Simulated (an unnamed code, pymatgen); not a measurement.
## CrRh₂S₄: calculated diffraction lines

Space group C2/m (no. 12), a = 12.2872 Å, b = 3.4880 Å, c = 6.1974 Å, β = 119.41°.

| site | atom | x | y | z |
| --- | --- | --- | --- | --- |
| 4i | Rh | 0.2655 | 0 | 0.2814 |
| 2a | Cr | 0 | 0 | 0 |
| 4i | S | 0.1290 | 0 | 0.4478 |
| 4i | S | 0.3697 | 0 | 0.0294 |

A made-up structure: cell and coordinates come from a PBE relaxation of a made-up starting structure.

Predict the lines for Cr Kα (mean) X-rays, λ = 2.291 Å, 5° to 80° (lines of intensity 1 or more), with no thermal factor.

| 2θ (°) | d (Å) | I | hkl |
| --- | --- | --- | --- |
| 24.500 | 5.3988 | 1.1 | 001 |
| 24.718 | 5.3519 | 100.0 | 200 |
| 24.833 | 5.3276 | 16.0 | 2 0 -1 |
| 40.413 | 3.3164 | 2.7 | 110 |
| 43.186 | 3.1127 | 14.7 | 201 |
| 43.396 | 3.0983 | 33.4 | 2 0 -2 |
| 43.791 | 3.0718 | 7.7 | 4 0 -1 |
| 44.279 | 3.0396 | 70.9 | 1 1 -1 |
| 50.691 | 2.6759 | 8.5 | 400 |
| 50.938 | 2.6638 | 41.6 | 4 0 -2 |
| 51.189 | 2.6516 | 80.1 | 111 |
| 51.545 | 2.6346 | 1.6 | 3 1 -1 |
| 54.680 | 2.4942 | 13.1 | 310 |
| 60.949 | 2.2587 | 3.7 | 3 1 -2 |
| 68.296 | 2.0407 | 21.1 | 202 |
| 68.589 | 2.0330 | 1.1 | 401 |
| 69.000 | 2.0224 | 1.5 | 4 0 -3 |
| 69.250 | 2.0160 | 49.3 | 311 |
| 69.486 | 2.0100 | 29.0 | 6 0 -2 |
| 69.842 | 2.0011 | 45.3 | 5 1 -1 |
| 71.818 | 1.9531 | 11.4 | 112 |
| 72.692 | 1.9328 | 3.4 | 5 1 -2 |
| 79.068 | 1.7996 | 6.4 | 003 |
| 79.899 | 1.7840 | 1.9 | 600 |

The strongest lines are 200 at 24.72°, 111 at 51.19° and 1 1 -1 at 44.28°. These are simulated lines (pymatgen; kinematic powder X-ray diffraction, neutral independent atoms without anomalous dispersion, Lorentz-polarisation factor of an unpolarised beam without monochromator).

Intensity goes as |F|² × multiplicity × Lorentz-polarisation factor, with F = Σ f exp(−B s²) × Σ exp 2πi(hx + ky + lz) over the elements, s = sin θ/λ (f in electrons):

| hkl | s (Å⁻¹) | Rh: f·T × phase sum | Cr: f·T × phase sum | S: f·T × phase sum | abs F | m | LP | I |
| --- | --- | --- | --- | --- | --- | --- | --- | --- |
| 200 | 0.093 | 42.08 × (-3.92) | 22.01 × (2.00) | 14.37 × (-0.47) | 127.8 | 2 | 40.8 | 100.0 |
| 1 1 -1 | 0.164 | 37.86 × (3.98) | 19.53 × (2.00) | 12.13 × (-3.83) | 143.3 | 4 | 11.5 | 70.9 |
| 400 | 0.187 | 36.56 × (3.70) | 18.73 × (2.00) | 11.48 × (-7.94) | 81.6 | 2 | 8.5 | 8.5 |

For 200, |F| is 39 % of what all atoms in phase would give; for 400 it is 30 %.

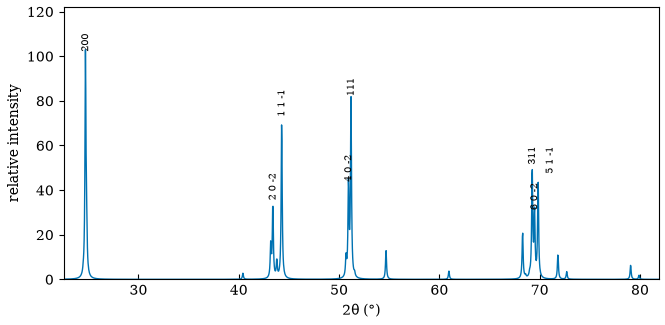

The lines, drawn with a common width; the strongest carry their indices.

Q: Which lines appear with neutrons of λ = 2.52 Å between 5° and 80°, and how strong are they (lines of intensity 2 or more; no thermal factor)?

```tsv
2θ (°)	d (Å)	I	hkl
27.234	5.3519	45.5	200
27.361	5.3276	11.7	2 0 -1
44.659	3.3164	3.2	110
47.757	3.1127	11.7	201
47.991	3.0983	18.1	2 0 -2
48.433	3.0718	6.9	4 0 -1
48.980	3.0396	41.8	1 1 -1
56.460	2.6638	50.4	4 0 -2
56.743	2.6516	100.0	111
60.686	2.4942	15.3	310
67.814	2.2587	5.4	3 1 -2
76.259	2.0407	37.5	202
77.364	2.0160	92.7	311
77.637	2.0100	54.5	6 0 -2
78.051	2.0011	79.6	5 1 -1
```

The strongest lines are 111 at 56.74°, 311 at 77.36° and 5 1 -1 at 78.05°. Calculated with pymatgen: kinematic powder neutron diffraction, constant wavelength, bound coherent scattering lengths of natural elements, Lorentz factor 1/(sin² θ cos θ), nuclear scattering alone.

Intensity goes as |F|² × multiplicity × Lorentz factor, with F = Σ b exp(−B s²) × Σ exp 2πi(hx + ky + lz) over the elements, s = sin θ/λ (b in fm):

| hkl | s (Å⁻¹) | Rh: b·T × phase sum | Cr: b·T × phase sum | S: b·T × phase sum | abs F | m | L | I |
| --- | --- | --- | --- | --- | --- | --- | --- | --- |
| 111 | 0.189 | 5.88 × (-3.83) | 3.63 × (2.00) | 2.85 × (-6.77) | 34.5 | 4 | 5.0 | 100.0 |
| 311 | 0.248 | 5.88 × (3.53) | 3.63 × (2.00) | 2.85 × (4.61) | 41.2 | 4 | 3.3 | 92.7 |
| 4 0 -1 | 0.163 | 5.88 × (0.76) | 3.63 × (2.00) | 2.85 × (-0.16) | 11.3 | 2 | 6.5 | 6.9 |

For 111, |F| is 64 % of what all atoms in phase would give; for 4 0 -1 it is 21 %.

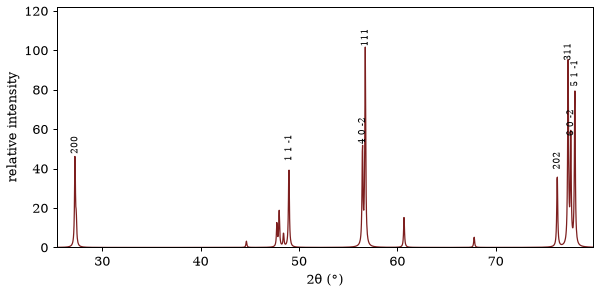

The lines, drawn with a common width; the strongest carry their indices.

Scattering powers: Rh Z = 45, b = 5.88 fm, Cr Z = 24, b = 3.635 fm and S Z = 16, b = 2.847 fm.

Wall times of the underlying runs (CrRh2S4), all on 4 threads of Arm Neoverse V1, shared host:

| program | run | level | atoms | k-mesh | cutoff | wall time |
| --- | --- | --- | --- | --- | --- | --- |
| pymatgen | X-ray powder pattern | – | – | – | – | 1.6 s |
| pymatgen | neutron powder pattern | – | – | – | – | 1.6 s |
| unnamed code | cell relaxation | PBE, spin-polarised | 7 | 8×8×5 | 420 eV | 2.2 min |

[Logs are printed without paths, hosts, clocks, repeated set-up lines and the standing remarks that a program may print on its own settings, such as how far it seeks lower states.]

[A formula made up here can match a known compound.]
